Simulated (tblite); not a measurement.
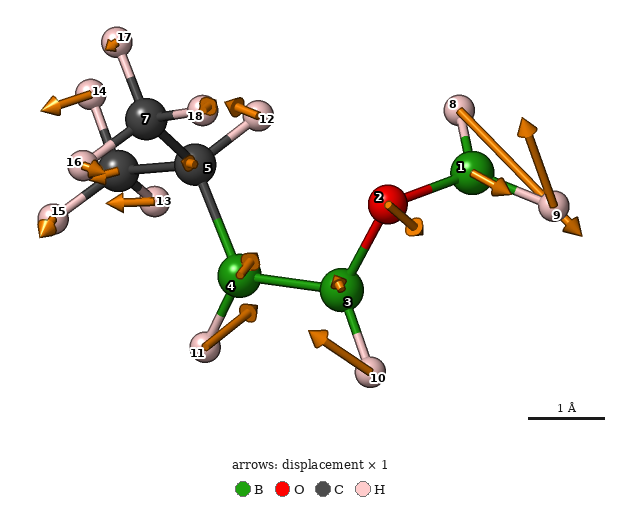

This is a relaxation of C3H11B3O. The starting structure is drawn; orange arrows show the displacements, at their true length. The two geometries are superimposed by the best rigid fit.

The picture is a ball-and-stick view, seen at a tilt.

Method: GFN2-xTB geometry optimisation, gas phase (tblite 0.8.0). 

### Atoms of which element are displaced furthest, and by how much?

Hydrogen: up to 2.44 Å, against 0.91 Å for oxygen.

### Describe the change and its energy.

After 167 geometry steps the energy has fallen by 201.2 kJ/mol. The largest move after the best rigid fit is that of an H atom, 2.44 Å. By element the largest moves are H 2.44 Å, O 0.91 Å, B 0.67 Å, C 0.47 Å. Some distances before and after: B–O 1.474 → 1.293 Å, B–O 1.447 → 1.304 Å, B–C 1.619 → 1.585 Å, C–H 1.117 → 1.090 Å. Bond angles that change, for instance: B–O–B 106.0° → 178.0°, B–C–H 108.3° → 102.6°, B–C–C 109.8° → 115.0°. Among other motions, groups turn about B–B by about 85°, B–C by about 40°.

The GFN2-xTB geometry optimisation behind this (18 atoms in its input) took 1.6 s of wall time on one thread of Arm Neoverse N1, with a peak memory of 0.18 GiB. The host was shared with other jobs.
